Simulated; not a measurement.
# STM images of two layers of 1T-MgI₂

Constant-current images of two layers of 1T-MgI₂, simulated with r²SCAN-D4, 18 × 18 k-points in the plane, at a sample bias of −2.5 V and +2.5 V. Heights count from the topmost atom.

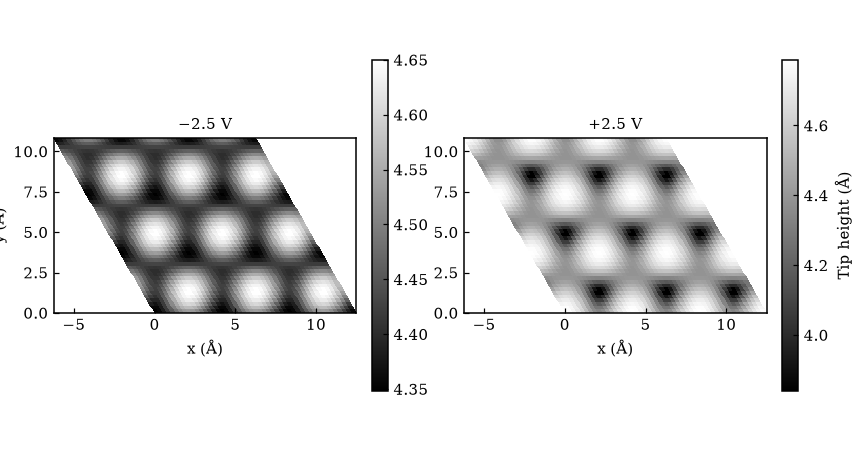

At −2.5 V, where electrons tunnel out of filled states of the sample, the tip stands highest over an I atom of the outermost layer, and its height varies by 0.30 Å. At +2.5 V, where electrons tunnel into empty states of the sample, the tip stands highest between the atoms, and its height varies by 0.95 Å. The images rest on the density of states at the tip's centre (Tersoff–Hamann), without a real tip's shape or forces. Whether such a sheet can be made isn't tested here.

Cost of the run (SCF and DOS, r2SCAN-D4, MgI2, 6 atoms, k-mesh 18×18×1, cutoff 500 eV): 79 s of wall time on 4 threads of Arm Neoverse V2, shared host.
